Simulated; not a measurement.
## SbP (model cell, started as rocksalt type), mode at Γ of 171.9i cm⁻¹, pattern of space group no. 44: energy from the parent against largest atomic shift, fitted and tested on a withheld row

System: SbP (model cell, started as rocksalt type), mode at Γ of 171.9i cm⁻¹, pattern of space group no. 44, 1 Sb and 1 P in the cell. Cell as run: a = 3.929, b = 3.929, c = 3.929 Å, angles 60.0, 60.0, 60.0°, 2 atoms. From the study “SbP (model cell, started as rocksalt type): following an unstable mode”.

Method: DFT PBEsol, scalar-relativistic, plane waves, norm-conserving pseudopotentials. Settings shared by all rows: cutoff 1088.46 eV, Methfessel-Paxton occupations, smearing width 0.15 eV. Each path keeps the symmetry of its pattern, so a lower phase may lie along a pattern not tried. Spin-orbit coupling is left out, which can matter for the heavy elements here. A phonon run warned that its eigensolver left some bands unconverged in a pass. The starting cell was built on a prototype and not taken from a measurement, so the phase need not exist.

Computed values, one withheld:

```
largest atomic shift (Å)  energy from the parent (meV/atom)
                       0                               0.00
                    0.04                              -1.68
                    0.08                              -6.11
                    0.14                                  ?
                    0.22                             -14.87
                    0.32                              22.94
```

**Question.** What energy from the parent should the row at largest atomic shift = 0.14 Å hold? Fit a suitable law to the other rows.

**Law.** Measured from the parent, where it is zero, the energy is expanded in even powers of the amplitude, as for a mode whose two signs are alike. In symbols, E = c2 u² + c4 u⁴ + c6 u⁶, with energy from the parent in meV/atom.

**Fit.** Least squares on 4 rows gives c2 = -1072.03, c4 = 18620.4 and c6 = -58238.6.

```
largest atomic shift (Å)  computed      fit  computed − fit
                    0.04     -1.68   -1.668          -0.012
                    0.08     -6.11   -6.114           0.004
                    0.22    -14.87  -14.870           0.000
                    0.32     22.94   22.940           0.000
```

The quadratic term is negative, so the parent is unstable along this mode; the fit's minimum lies at u = 0.185 Å, 17.2 meV/atom down.

**Prediction.** At largest atomic shift = 0.14 Å the law predicts -14.297 meV/atom. The computed value is -14.16 meV/atom, 0.137 above the prediction (1.0 % of it). The row lies between fitted rows, so this is an interpolation.

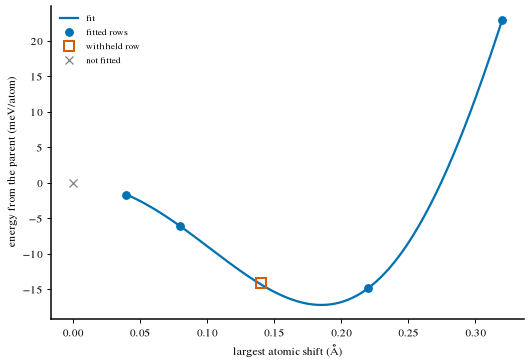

The rows, the fitted law and the withheld row.

Measured cost of this study's runs, whether or not they are used above (PBEsol, SbP, 2 atoms, cutoff 1088.5 eV), all on 4 threads of Arm Neoverse V2, shared host:

| run | k-mesh | q-mesh | runs | wall time |
| --- | --- | --- | --- | --- |
| SCF | 6×6×6 | – | 1 | 0.97 s |
| cell relaxation | 12×12×12 | – | 5 | 8 to 80 s each |
| DFPT phonons | 12×12×12 | – | 2 | 20 s to 1.8 min each |
| DFPT phonons | 12×12×12 | 4×4×4 | 1 | 16 min |
| SCF | 12×12×12 | – | 18 | 1.6 to 9.9 s each |
| cell relaxation | 14×14×14 | – | 1 | 44 s |
| DFPT phonons | 14×14×14 | – | 1 | 99 s |

[Logs are printed without paths, hosts, clocks, repeated set-up lines and the standing remarks that a program may print on its own settings, such as how far it seeks lower states.]

[Hosts, paths, dates, database ids (printed as entryN), source tags and the programs' standing remarks are cut or masked in the printed files.]
